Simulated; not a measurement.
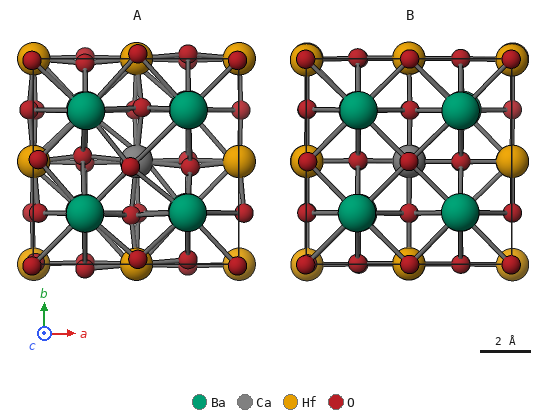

Two geometries of a defect cell of composition Ba₈CaHf₇O₂₄, drawn at one scale. One is the start of a relaxation, the other its converged end. The picture is a ball-and-stick view of the cell of the calculation (origin shifted), seen along the c axis.

Theory: DFT, PBEsol, PAW, plane waves. Settings: plane-wave cutoff 420 eV; k-point mesh 1 × 1 × 1; mesh shifted by (0.25, 0.25, 0.25); collinear spin; atoms relaxed in a fixed cell; force threshold 0.03 eV/Å; at most 80 steps.

Which of the two is the end point?

Answer. Structure A is the relaxed one. The atoms of the start lie slightly off their symmetric places, so part of the fall in energy undoes that. Over 6 geometry steps the energy falls by 1.080 eV per cell of the calculation. The largest force component goes from 2.9 to 0.027 eV/Å. The atom that moves furthest is an O atom (0.35 Å roughly along [2 2 −1]). By element the largest moves are O 0.35 Å, Ba 0.06 Å, Hf 0.05 Å, Ca 0.02 Å. The lattice vectors keep their values. Some distances before and after: Ba–O 3.005 → 2.644 Å, Ba–O 2.922 → 3.283 Å, Ba–O 2.949 → 3.280 Å, Ba–O 2.961 → 2.640 Å. Among the angles between lasting bonds that change: Ca–O–Hf 179.7° → 162.1°, Ca–O–Hf 179.0° → 162.2°, Ca–O–Hf 179.0° → 162.5°. The run took 10 s on 1 × NVIDIA GB200 with 8 threads of Arm Neoverse-V2, peak memory 1.8 GiB.

Limits of the set-up: the periodic images lie only 8.3 Å apart, so the values are limited by the cell's size.
